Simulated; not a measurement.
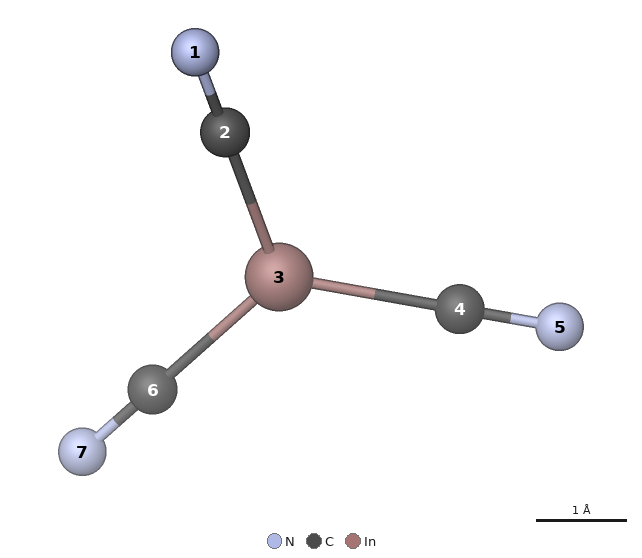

The picture comes from a calculation with the program.

Orthographic view. Distant atoms are faded towards the background colour. Charge +1, doublet. Geometry: the geometry of the neutral molecule.

List all interatomic distances (Å) as a matrix.

```
atom    N1    C2   In3    C4    N5    C6    N7
  N1  0.00                                    
  C2  1.15  0.00                              
 In3  3.24  2.08  0.00                        
  C4  4.64  3.61  2.08  0.00                  
  N5  5.60  4.64  3.23  1.15  0.00            
  C6  4.64  3.61  2.08  3.61  4.64  0.00      
  N7  5.60  4.64  3.24  4.64  5.61  1.15  0.00
```

The PBE-D4/def2-TZVPP run behind this (7 atoms in its input) took 52 s of wall time on 2 threads of AMD EPYC 7R13. The host was shared with other jobs. The program was a development build.
